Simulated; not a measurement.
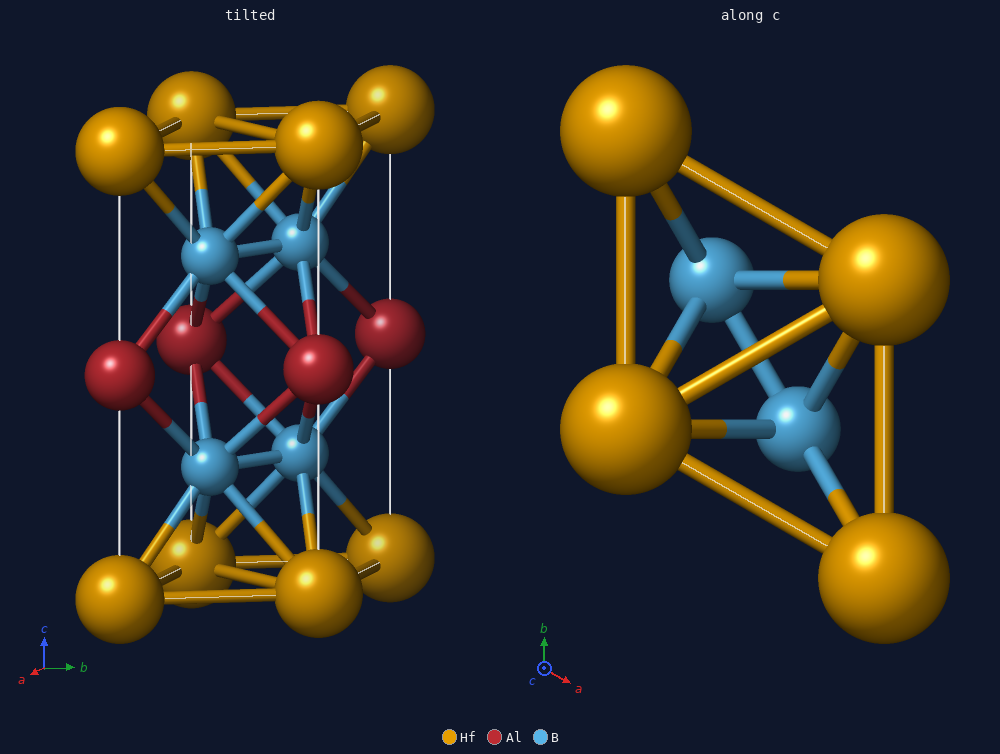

Drawn in the ball-and-stick manner and seen slightly off an axis and along the c axis. The edges of the conventional unit cell are marked.

HfAlB₄, space group P6/mmm (No. 191), a = 3.052 Å, b = 3.052 Å, c = 6.923 Å, α = 90.00°, β = 90.00°, γ = 120.00°. Provenance: a structure type filled with these elements by a generator (whether the compound takes this form wasn't checked). Earlier steps of the study may have refined or changed the cell and positions. A calculation with the program used it as input.

This one geometry was computed with an electronic-structure code (DFT, plane waves, PAW) at four levels of theory: LDA, PBE with spin-orbit coupling, PBE and r2SCAN.

**Which level gives the highest pressure at this volume, and what does that say about its equilibrium volume?**

Highest: PBE with spin-orbit coupling (-0.2 GPa) and PBE (0.0 GPa), which points to the largest equilibrium volume. Lowest, with the smallest volume: LDA (-9.5 GPa). Levels within 0.5 GPa of each other can't be told apart.

**How does the band gap change with the level of theory?**

All levels give a metal.

**Collect the results in a table.**

| level | cutoff (eV) | k-mesh of the run's cell | gap (eV) | pressure (GPa) |
| --- | --- | --- | --- | --- |
| LDA | 420 | 12×12×6 | metal | -9.5 |
| PBE with spin-orbit coupling | 420 | 12×12×6 | metal | -0.2 |
| PBE | 420 | 12×12×6 | metal | 0.0 |
| r2SCAN | 500 | 12×12×6 | metal | -2.3 |

Gaps are taken on the k-mesh, the band path or extra points of each run.

Wall time of the runs with 6 atoms in the input: LDA single point, 13 s; PBE single point, 14 s; r2SCAN single point, 20 s; PBE single point with spin-orbit coupling, 29 s. They ran on 4 threads of Arm Neoverse V2. Launch command: `dft run input.yaml --threads 4 --pin off --max-ram 8192MiB --backend cpu --events-out ev --progress --plain --runs-dir out`. The times give a sense of scale, and aren't a controlled comparison. The hosts were shared, so the times are rough. The program was a development build.
